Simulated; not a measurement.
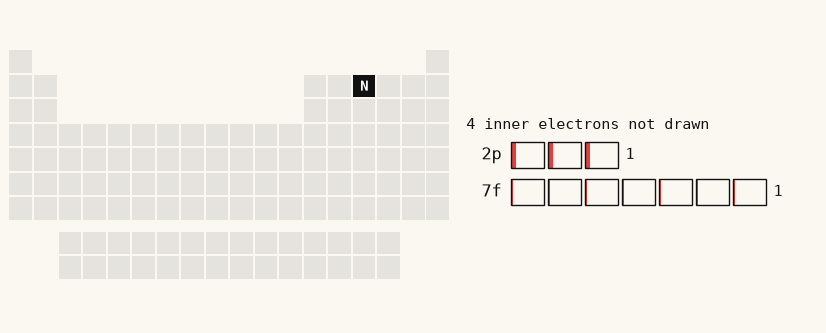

Left, the place of nitrogen in the periodic table; right, the outer shells as the input fills them: a box for each of the 2l + 1 orbitals, shaded by the share of the shell that is filled, with the electron count at the right.

**Run report: N⁺, atomic calculation**

- system: N⁺, configuration [He] 2s2 2p1 7f1.
- method: non-relativistic Kohn-Sham, TPSS, spin-polarised, spherical densities, point nucleus (a radial solver)

## Input file
```
Z 7
configuration [He] 2s2 2p1 7f1
relativity non-relativistic
functional tpss,tpss
spin polarised
nucleus point
```

Energies in input and log are in hartree, lengths in bohr.

Hardware: 1 CPU thread, shared host.

## Output
```
1s      1   1.0000         -15.64920580
2s      1   1.0000          -1.81826834
2p      1   1.0000          -1.37203866
7f      1   1.0000          -0.03739731
1s      2   1.0000         -15.61532062
2s      2   1.0000          -1.72326777
2p      2   0.0000          -1.39063162
7f      2   0.0000          -0.04236185
Etot -52.99973156301267
Ekin 52.8858939921869
Encl -118.65152416729744
Eh 18.598906921089565
Exc -5.833008308991694
err 0.00023609017108206117
it 170
```

## What the run reported

- outcome: not converged
- total energy: −52.999732 hartree
- kinetic energy: 52.885894 hartree
- electron–nucleus energy: −118.651524 hartree
- Hartree energy: 18.598907 hartree
- exchange–correlation energy: −5.833008 hartree
- SCF iterations: 170
- wall time: 2.5 s

## What went wrong

The run did not meet its convergence test in 170 iterations, so its last values are not results. This is an excited configuration.
